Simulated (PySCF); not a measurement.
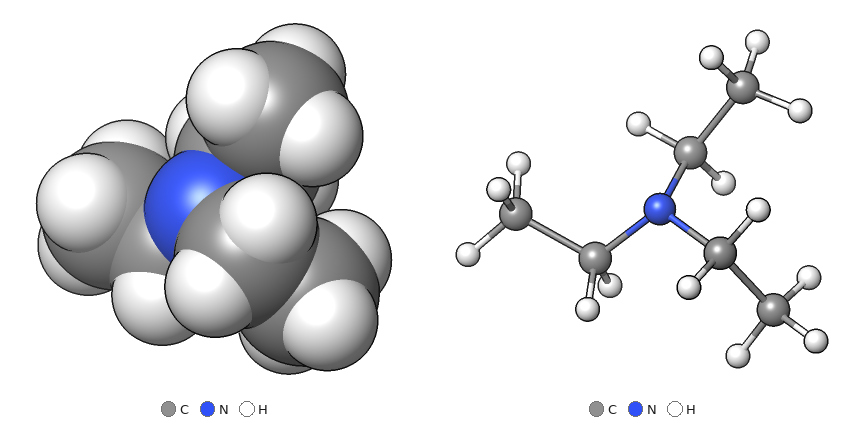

The same structure drawn twice, from different directions.

The geometry was computed by an optimisation with PBE0-D3(BJ)/def2-SVP. No frequency run is at hand to confirm it as a minimum.

What is the molecular formula?

C₆H₁₅N, 22 atoms: 6 carbon, 15 hydrogen and 1 nitrogen.

Describe its rings.

It has no ring.

Name some functional groups or characteristic bonds that it holds.

Among them: tertiary amine.

Write the SMILES.

CCN(CC)CC

Count the bonded pairs by element.

15 C–H, 3 C–C, 3 C–N.

The PBE0-D3(BJ)/def2-SVP geometry optimisation behind this (22 atoms in its input) needed 5.8 min (wall time) on one thread (processor not recorded).
